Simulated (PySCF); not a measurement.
C4H8AlBS2

The calculation's input:

```
{"job": {"kind": "uv", "xc": "CAM-B3LYP", "basis": "def2-SVPD", "nstates": 8, "ntriplets": 3}, "charge": 0, "multiplicity": 1}
C      1.174630     2.920021    -1.068549
C      0.490534     1.997490    -0.685365
Al    -0.631757     0.535390    -0.075675
S     -2.632897     0.967082     0.736138
C     -3.423653    -0.695897     0.817154
S     -0.027573    -1.578537    -0.430782
B      1.678828    -1.597451     0.043045
C      2.375758    -0.406447     0.800732
H      1.770886     3.725578    -1.398882
H     -2.715717    -1.473266     0.529345
H     -4.273438    -0.692638     0.141674
H     -3.760843    -0.848374     1.837693
H      2.270268    -2.568813    -0.235352
H      1.668522     0.259671     1.310929
H      3.107896    -0.745964     1.531554
H      2.920957     0.211100     0.084458
```

Command:

```sh
OMP_NUM_THREADS=1 python probes_run.py task.json out
```

Geometry: GFN2-xTB.

Theory: CAM-B3LYP/def2-SVPD, SCF density, gas phase (PySCF).

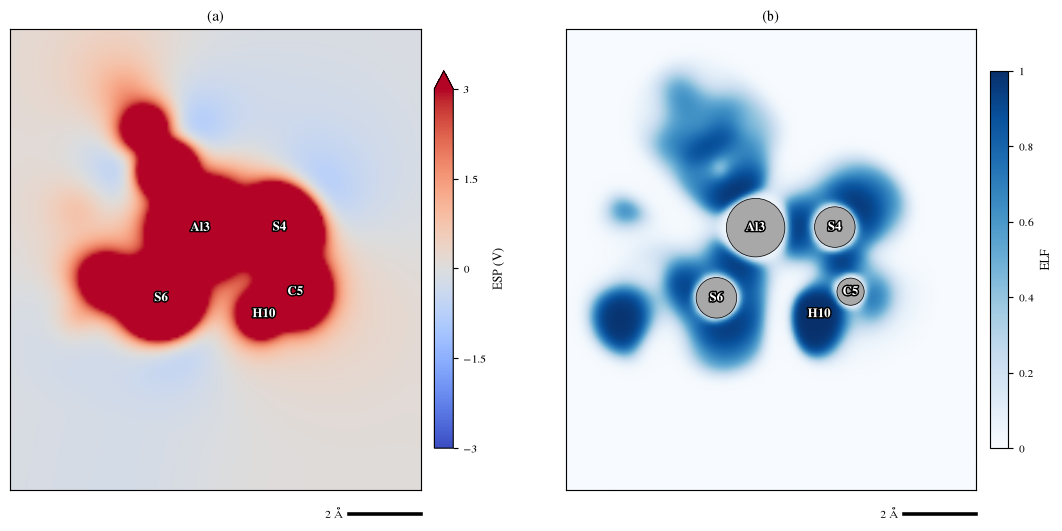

Figure 1. (a) molecular electrostatic potential; (b) electron localisation function on the plane of atoms S4, C5 and H10. Grey discs cover the atomic cores in the ELF map.

Read the bonding off the picture.

Atoms in the plane: Al, S, C and H. C–S (1.84 Å): the ELF peaks at about 0.95 between the atoms; localised, covalent bonding. Al–S (2.20 Å): the ELF peaks at about 0.90 in the valence shell of S, 1.0 Å from its nucleus, and is about 0.90 at the midpoint. The ELF also peaks beside S6 and S4, away from the bonds: lone-pair regions. In this plane, outside the dense part of the molecule, the potential is most negative (−0.8 V) near C2, which lies off the plane.

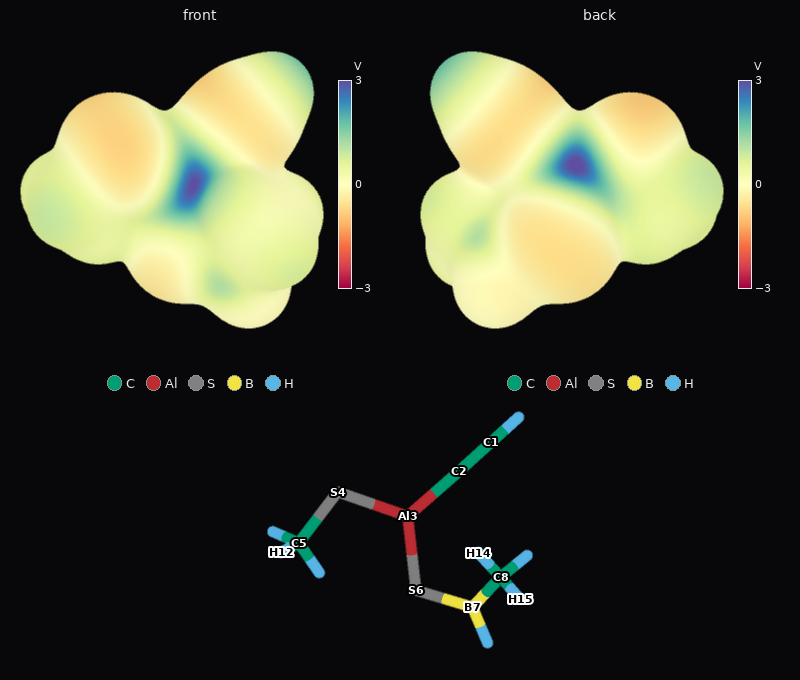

Figure 2. The electrostatic potential painted on the density surface at 0.002 e/bohr³, seen from the front and from behind; red is negative and blue positive. The bare structure is drawn below in the same view.

Which sites attract a positive test charge, and which a negative one?

A positive charge is drawn to the negative regions and a negative charge to the positive ones. The most negative region (about −0.8 V, or −18 kcal/mol for a unit charge) lies over S4, the most positive (about +2.9 V, or +67 kcal/mol for a unit charge) over Al3.

How polar is the molecule by this calculation?

Its dipole moment is 0.67 D.

Timing: the TDDFT CAM-B3LYP/def2-SVPD run behind this (16 atoms in its input) took 2.4 min of wall time on one thread of Arm Neoverse N1, with a peak memory of 1.2 GiB. The host was shared with other jobs.
